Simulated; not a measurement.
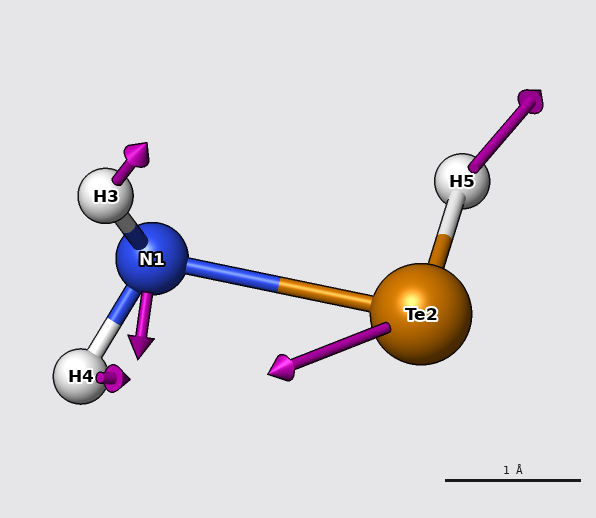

Arrows show the forces on the atoms, 2 Å of arrow for 1 eV/Å; forces under a tenth of the largest aren't drawn. Level of theory: SPW92 (LDA)/def2-TZVPP.

> Which bond do the forces act along most?

Te2–H5, now 1.640 Å: the forces push its atoms apart, so a first step downhill lengthens it.

List the force components in the frame of the picture (x right, y up, z towards the viewer), in eV/Å.

```json
{"atom": "N1", "Fx": "−0.04", "Fy": "−0.26", "Fz": "0.00"}
{"atom": "Te2", "Fx": "−0.45", "Fy": "−0.18", "Fz": "0.38"}
{"atom": "H3", "Fx": "0.11", "Fy": "0.15", "Fz": "0.17"}
{"atom": "H4", "Fx": "0.12", "Fy": "−0.01", "Fz": "−0.11"}
{"atom": "H5", "Fx": "0.25", "Fy": "0.29", "Fz": "−0.44"}
```

Cost: the run behind this (5 atoms in its input) took 0.4 s of wall time on 4 threads (processor not recorded). The program was a development build.
